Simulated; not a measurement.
# MgI2/MgI2 (1T bilayer): band gap by G0W0 on PBE, part 2 of 2

Wanted: the gap of MgI2/MgI2 (1T bilayer) with a many-body correction, and the time that it takes.

PBE, then G0W0 on it, plane waves, PAW. Known limits of the many-body steps: finite bands, screening cutoff and k mesh; no spin-orbit coupling in G0W0.

So far. Step 3 (Bands along the symmetry lines): Over mesh and path the gap is 3.524 eV, from k = Γ to k = (0.500, 0.000, 0.000). The least direct gap found is 3.951 eV, at k = Γ. The program's warnings for this run: xc potential rough in thin density.

### 4. One-shot GW

G0W0 replaces the xc potential by a self-energy built once from the orbitals of the start. Levels are corrected in the window of bands that the input names, at points of the mesh.

This step: G0W0 on PBE, plane waves, PAW.

The input, input.yaml:

```yaml
crystal:
  lattice:
    - [4.1273425794, 0.0, 0.0]
    - [-2.0636712897, 3.5743835239, 0.0]
    - [0.0, 0.0, 44.9]
  atoms:
    - { symbol: Mg, position: [0.0, 0.0, 0.4164287295] }
    - { symbol: I, position: [0.3333333333, 0.6666666667, 0.4538628034] }
    - { symbol: I, position: [0.6666666667, 0.3333333333, 0.3789632776] }
    - { symbol: Mg, position: [0.0, 0.0, 0.5835712705] }
    - { symbol: I, position: [0.6666666667, 0.3333333333, 0.6210367224] }
    - { symbol: I, position: [0.3333333333, 0.6666666667, 0.5461371966] }
  periodic: [true, true, false]
kpoints:
  mp_grid: { grid: [3, 3, 1] }
hamiltonian:
  xc: pbe
scf:
  occupations: { method: fixed }
  convergence: { dr2_threshold: 1.0e-10 }
gw:
  n_empty_bands: 976
  ecut_chi: 75.0
  qp_bands: [v2, c2]
  qp_kpoints: band_edges
  screening: { model: contour_deformation }
```

Run with:

```sh
$ dft run input.yaml --threads 4 --pin off --max-ram 17510MiB --backend cpu --events-out ev --progress --plain --runs-dir out
```

Numbers of over 12 decimals in the logs are rounded to 6 here.

The log of the run:

```text
[...]
Crystal: 6 atoms, lattice volume = 662.396 Å³
Basis set: ecut = 420 eV, 12787 PW (Γ)
Bands: 53, of which v1, the nominal top of the filled ones, is band 44 counted from 1 (43 counted from 0)
Symmetry: 12 space group operations
[...]
k-points: 3 of 9 (time reversal used)
[...]
SCF iter   1: F=—  HF=-33905.295247 eV  |F-HF|=—  |Δ(HF+E_count)|=         —  Δρ=5.16e-4  dr2=3.76e-3  ethr=1.77e-3  ⟨swp⟩=8.3  Hψ=744  notcnv=0  defer=21
[...]
SCF iter  10: F=-33905.293042 eV  HF=-33905.293042 eV  |F-HF|=4.37e-11  |Δ(HF+E_count)|=  7.20e-10  Δρ=4.39e-8  dr2=1.12e-11  ethr=1.00e-12  ⟨swp⟩=37.3  Hψ=1202  notcnv=0
SCF 1 converged in 10 iterations: F = -33905.293042 eV  dr2 = 1.12e-11
[...]
G₀W₀ screening: q 1/3
[... further progress lines ...]
[...]
SCF converged after 10 iterations
Free energy (F): -33905.293042 eV
[...]
Internal energy: -33905.293042 eV  (E = F + TS)
E sigma→0 (E₀):  -33905.293042 eV
Fermi energy:    -6.294357 eV
[...]
--- Band table (eV) ---
  k-point 0: bands = [... 40 lower, -6.3279, -6.3279, -6.2944, -6.2944, -2.3567, -1.9685 (-1.9685°), -1.4101 (-1.4101°), -1.3215 (-1.3215°), ... 5 higher]
  k-point 1: bands = [... 40 lower, -7.1270, -6.7380, -6.6845, -6.6416, -2.3107, -2.1706, -1.0051, -0.6616 (-0.6616°), ... 5 higher]
  k-point 2: bands = [... 40 lower, -7.4083, -7.1643, -7.1125, -6.8762, -2.0515, -1.7869, -0.2922, -0.1381, ... 5 higher]
  ° read free of the cell's end (the report's vacuum.weakly_bound_levels)
--- G₀W₀: contour deformation, 6 samples at zero and on the imaginary axis and 1 off it, 9 q-points, 976 empty bands' worth ---
  eigenvalues of the whole cell's RPA ε∞ on this k-mesh (on a slab, of 1 + 4πα/V) = 1.2233, 2.2766, 2.2766; static W/v taken at q = 0 is 0.516623
  bands read: the sum over 1020 bands ends inside a degenerate multiplet in 1 slot, whose members it reads at an even weight; the widest, k=0: bands 1020 to 1021 (counted from 1) at 1/2 each
  gw.qp_kpoints: band_edges: 3 of 3 stored k-points solved, in 1 pass; an edge of the gap read off the rows below is read off those points alone
    ik  band        ε_KS         Σx   Σc(E_QP)       V_xc       Z   E_QP_lin       E_QP  E_QP is
     0    43     -6.2944   -17.9488     1.7507   -15.0760  0.7867    -7.4364    -7.4164  root
     0    44     -6.2944   -17.9488     1.7507   -15.0760  0.7867    -7.4364    -7.4164  root
     0    45     -2.3567    -6.5158    -3.3412   -10.5067  0.8197    -1.7016    -1.7070  root
     0    46     -1.9685    -6.7251    -3.4404   -10.9442  0.8147    -1.1813    -1.1898  root
     1    43     -6.6845   -17.5542     1.8165   -14.5790  0.7837    -7.8658    -7.8431  root
     1    44     -6.6416   -17.6037     1.8030   -14.6555  0.7843    -7.8086    -7.7867  root
     1    45     -2.3107    -6.2779    -3.4316   -10.4130  0.8074    -1.6005    -1.6071  root
     1    46     -2.1706    -6.3845    -3.5017   -10.6313  0.8051    -1.4178    -1.4255  root
     2    43     -7.1125   -17.0109     1.8322   -13.9895  0.7817    -8.3267    -8.3016  root
     2    44     -6.8762   -17.1687     1.7578   -14.3125  0.7851    -7.9941    -7.9745  root
     2    45     -2.0515    -6.6012    -3.3508   -10.6491  0.8072    -1.3478    -1.3543  root
     2    46     -1.7869    -7.1485    -3.4558   -11.3956  0.8025    -0.9866    -0.9955  root
```

Elapsed: 12 min, on 4 threads of Arm Neoverse V1, shared host; peak memory 13 GiB.

Numbers from this step:

```
bands summed                                    : 1020
plane waves in the screening matrix             : 933
q-points in the mesh                            : 9
G0W0 gap over the corrected points              : 5.709 eV
k of the valence top                            : 0, 0, 0
k of the conduction bottom                      : 0, 0, 0
starting gap on the mesh                        : 3.938 eV
Z at the valence top                            : 0.7867
Z at the conduction bottom                      : 0.8197
least direct G0W0 gap over the corrected points : 5.709 eV
```

Over all 3 irreducible mesh points the G0W0 gap is 5.709 eV, direct, at k = Γ. The PBE gap of this run on the mesh is 3.938 eV. The two states that bound the G0W0 gap lie that far apart at the start, so the correction of the gap is 5.709 − 3.938 = +1.771 eV. The start of this run differs from the step before in mesh (6×6×1 and 3×3×1).

Labels follow the order of the start: v1 is the top filled band, c1 the lowest empty one; levels that stay degenerate share a row, the window can cut a multiplet, doubted levels are not marked in this list, bands outside the window were not corrected, and the list may be a part of the corrected levels. The levels before and after the correction (eV, zero at the valence-band top of each column):

```tsv
	conduction bottom	valence top
Kohn-Sham	3.94	0.00
G0W0	5.71	0.00
```

```tsv
	level	occupation	energy (eV)
Kohn-Sham	Γ v2-v1	2	0.000
Kohn-Sham	Γ c1	0	3.938
Kohn-Sham	Γ c2	0	4.326
G0W0	Γ v2-v1	2	0.000
G0W0	Γ c1	0	5.709
G0W0	Γ c2	0	6.227
```

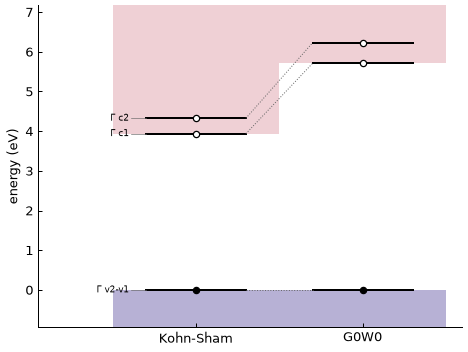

Levels before and after the correction. Shaded: valence and conduction bands. Filled marks are occupied levels, open marks empty ones.

The parts of the quasiparticle energy for the two states that bound the G0W0 gap, in eV on the run's own scale (QP = start + Σx + Σc − Vxc, with Σc at the quasiparticle energy):

```tsv
edge	k	band	start	Σx	Σc	Vxc	Z	QP
valence top	Γ	43	−6.294	−17.949	1.751	−15.076	0.787	−7.416
conduction bottom	Γ	45	−2.357	−6.516	−3.341	−10.507	0.820	−1.707
```

### 5. Spin-orbit coupling

This run has two-component orbitals with spin-orbit coupling.

This step: DFT, PBE with spin-orbit coupling, plane waves, PAW.

input.yaml, the sections that differ from step 4:

```yaml
kpoints:
  mp_grid: { grid: [6, 6, 1] }
  band_path:
    path: [[0.0, 0.0, 0.0], [0.5, 0.0, 0.0], [0.3333333333, 0.3333333333, 0.0]]
    npoints: 1
scf:
  occupations: { method: fixed }
  n_extra_bands: 12
magnetization:
  noncollinear: true
  spin_orbit: true
output:
  eigenvalues: true
  forces: true
  stress: true
# crystal, hamiltonian: as in step 4
# gw: removed
```

The log of the run:

```text
[...]
non-collinear run that drives no moment, with spin-orbit: no starting moment large enough to seed its density (crystal.atoms[].spin), no starting occupations that ask for one, no magnetisation constraint and no magnetic field, so the semilocal B_xc is pinned to zero
Crystal: 6 atoms, lattice volume = 662.396 Å³
Basis set: ecut = 420 eV, 12787 PW (Γ), exchange–correlation on 60×60×640 points (8 copies of the dense FFT grid, shifted against one another)
Bands: 100, of which v1, the nominal top of the filled ones, is band 88 counted from 1 (87 counted from 0)
Symmetry: 12 space group operations + 12 with time reversal
[...]
k-points: 7 of 36 (time reversal used)
Projection manifold: j_resolved (fully-relativistic pseudo-atomic orbitals)
[...]
SCF iter   1: F=—  HF=-33918.070361 eV  |F-HF|=—  |Δ(HF+E_count)|=         —  Δρ=9.27e-3  dr2=1.07e0  dr2_m=0.00e0 (ungated)  ethr=1.24e-3  |M|=0.00e0 ∫|m|=0.00e0 μB  |m|>n=0.0e0 m-floor=0.0e0 τ_xc=0.0e0  β_m=0.30  ⟨swp⟩=2.0  Hψ=3908  notcnv=0  defer=56
[...]
spin=Noncollinear: Resta preconditioning applied to the charge; magnetization (m_x, m_y, m_z) channels mix plain (no charge-response kernel on spin).
SCF iter   2: F=—  HF=-33917.867429 eV  |F-HF|=—  |Δ(HF+E_count)|=   2.03e-1  Δρ=6.29e-3  dr2=4.15e-1  dr2_m=0.00e0 (ungated)  ethr=1.21e-3  |M|=0.00e0 ∫|m|=0.00e0 μB  |m|>n=0.0e0 m-floor=0.0e0 τ_xc=0.0e0  β_m=0.55  ⟨swp⟩=3.1  Hψ=696  notcnv=0  defer=56
[...]
site 1: m = (+0.0000, +0.0000, +0.0000) μB, |m| = 0.0000 μB  (R = 1.20 Å)
  site 2: m = (+0.0000, +0.0000, +0.0000) μB, |m| = 0.0000 μB  (R = 1.20 Å)
  site 3: m = (+0.0000, +0.0000, +0.0000) μB, |m| = 0.0000 μB  (R = 1.20 Å)
  site 4: m = (+0.0000, +0.0000, +0.0000) μB, |m| = 0.0000 μB  (R = 1.20 Å)
  site 5: m = (+0.0000, +0.0000, +0.0000) μB, |m| = 0.0000 μB  (R = 1.20 Å)
Free energy (F): -33917.802820 eV
[...]
Internal energy: -33917.802820 eV  (E = F + TS)
E sigma→0 (E₀):  -33917.802820 eV
Fermi energy:    -5.960502 eV
[...]
--- Forces (eV/Å), atoms counted from 1 ---
  atom   1  Mg     0.00000000     0.00000000    -0.01786783
  atom   2  I     -0.00000000     0.00000000     0.02570235
  atom   3  I      0.00000000    -0.00000000    -0.10444887
  atom   4  Mg    -0.00000000     0.00000000     0.01786783
  atom   5  I      0.00000000    -0.00000000     0.10444887
  atom   6  I     -0.00000000     0.00000000    -0.02570235
  max |Σ_I F_I| component: 1.39e-17 eV/Å
--- 2D stress c σ (N/m, compression-positive) ---
        1.917321       0.000000       0.000000
       -0.000000       1.917321       0.000000
        0.000000       0.000000       0.000000
  P = ½ c Tr σ = 1.9173 N/m
--- Band table (eV; the first three rows and the last of 7) ---
  k-point 0: bands = [... 84 lower, -5.9962, -5.9962, -5.9605, -5.9605, -2.3631, -2.3631, -1.9749 (-1.9749°), -1.9749 (-1.9749°), ... 8 higher]
  k-point 1: bands = [... 84 lower, -6.2785, -6.2785, -6.2302, -6.2302, -1.6641 (-1.6640°), -1.6641 (-1.6640°), -1.4498 (-1.4498°), -1.4498 (-1.4498°), ... 8 higher]
  k-point 2: bands = [... 84 lower, -6.5247, -6.5247, -6.4194, -6.4194, -2.3129, -2.3129, -2.1738, -2.1738, ... 8 higher]
  k-point 6: bands = [... 84 lower, -7.0688, -7.0108, -6.9249, -6.7967, -2.0668, -2.0521, -1.8054, -1.7910, ... 8 higher]
  ° read free of the cell's end (the report's vacuum.weakly_bound_levels)
[key lines of the parts left out:]
SCF converged after 9 iterations
Magnetization: |M| = 0.0000 μB,  M = (+0.0000, +0.0000, +0.0000) μB
```

Wall time 87 s (4 threads); peak memory 4.2 GiB; 5.7 min of CPU time.

This step gave:

```
gap                             : 3.168 eV
valence top at                  : Γ
conduction bottom at            : M
least direct gap                : 3.597 eV
cell height                     : 44.90 Å
thickness between outer atoms   : 10.87 Å
ionisation potential (top face) : 5.960 eV
electron affinity (top face)    : 2.792 eV
```

Over mesh and listed points the gap is 3.168 eV, from k = Γ to k = (0.500, 0.000, 0.000). The least direct gap found is 3.597 eV, at k = Γ. PBE+SOC against PBE: 3.168 − 3.524 = −0.356 eV, with the same mesh, set of files (read in its fully relativistic form for the spin-orbit run) and cutoff, and both edges at the same k points. The spin-orbit run sees mesh and listed points alone, so its gap is an upper bound: the coupling can move an edge off these points, the more so as this crystal has no centre of inversion, and the change over the zone, its sign included where it is small, is not known.

### 6. Side by side

Each gap is the least one over the points named; times are wall times on shared hosts, not benchmarks. A G0W0 time includes the run's own self-consistent start. Runs with listed points see these and the mesh alone, so an edge that moves elsewhere is missed. Rows marked * are further runs, not shown as steps, whose inputs differ from the G0W0 step on the same start in the columns given; solver thresholds can differ too.

```tsv
level	mesh	files, cutoff	bands summed, screening	points	gap (eV)	valence top	conduction bottom	least direct gap (eV)	time
PBE	6×6×1	soft_2 PAW, 420 eV	-	mesh and path	3.524	Γ	(0.500, 0.000, 0.000)	3.951	22 s
PBE+SOC	6×6×1	soft_2 PAW, 420 eV	-	mesh and listed points	3.168	Γ	(0.500, 0.000, 0.000)	3.597	87 s
G0W0@PBE*	3×3×1	soft_2 PAW, 420 eV	438, 41 eV	all 3 irreducible mesh points	5.509	Γ	Γ	5.509	2.1 min
G0W0@PBE	3×3×1	soft_2 PAW, 420 eV	1020, 75 eV	all 3 irreducible mesh points	5.709	Γ	Γ	5.709	12 min
```

### 7. What came out

```yaml
pbe_gap_over_mesh_and_path: 3.524 eV, from k = Γ to k = (0.500, 0.000, 0.000)
g0w0_pbe_gap_over_all_3_irreducible_mesh_points: 5.709 eV, direct, at k = Γ
pbe_soc_gap_over_mesh_and_listed_points: 3.168 eV
gw_settings: 3×3×1 mesh, 976 empty bands, screening to 75 eV
known_limits: finite bands, screening cutoff and k mesh; no spin-orbit coupling in G0W0
```

What this shows: Over all 3 irreducible mesh points the G0W0 gap is 5.709 eV, direct, at k = Γ. The PBE gap of this run on the mesh is 3.938 eV. The two states that bound the G0W0 gap lie that far apart at the start, so the correction of the gap is 5.709 − 3.938 = +1.771 eV. The valence state moves by −7.416 − (−6.294) = −1.122 eV and the conduction state by −1.707 − (−2.357) = +0.650 eV, on the run's own scale; with 438 bands the edge states move by −0.779 and +0.792 eV, so the split between the edges depends on the bands and cutoff. Over mesh and path, PBE puts the conduction bottom at k = (0.500, 0.000, 0.000), where no G0W0 correction was computed. The G0W0 gap over the whole zone is therefore not known from this run; at its settings it can only be equal to or under the 5.709 eV found, and no correction is carried over from another point. For the start itself the gap is 3.524 eV over mesh and path and 3.938 eV on the mesh of the G0W0 run, in runs that differ in mesh (6×6×1 and 3×3×1). From 438 bands and 41 eV to 1020 bands and 75 eV the gap moves by 5.709 − 5.509 = +0.200 eV; bands and screening cutoff rise together, so their parts are not told apart. Two runs can't test a law of convergence, so the limit is not known. PBE+SOC against PBE: 3.168 − 3.524 = −0.356 eV, with the same mesh, set of files (read in its fully relativistic form for the spin-orbit run) and cutoff, and both edges at the same k points. The spin-orbit run sees mesh and listed points alone, so its gap is an upper bound: the coupling can move an edge off these points, the more so as this crystal has no centre of inversion, and the change over the zone, its sign included where it is small, is not known. What spin-orbit coupling does to the G0W0 levels was not computed, so no sum with the G0W0 gap is formed. The G0W0 runs are scalar-relativistic. No pair of G0W0 runs that differ in the mesh alone is shown (3×3×1 is a supercell whose nearest images lie 12 Å apart), so the error from the mesh is not known here. G0W0 is shown with one set of atomic data (soft_2 PAW), so the error from the files is not known here.

[Paths, hosts, dates, memory and timing lines, banners, echoed tables and standing remarks are left out of the program output.]

[Logs are printed without paths, hosts, clocks, repeated set-up lines and the standing remarks that a program may print on its own settings, such as how far it seeks lower states.]

[Runs of the session that timed out or met a known fault of the program may be left out.]

[Cells called generated may have been cut or substituted from an entry of the Crystallography Open Database or the Materials Project.]

[Hosts, paths, dates, database ids (printed as entryN), source tags and the programs' standing remarks are cut or masked in the printed files.]
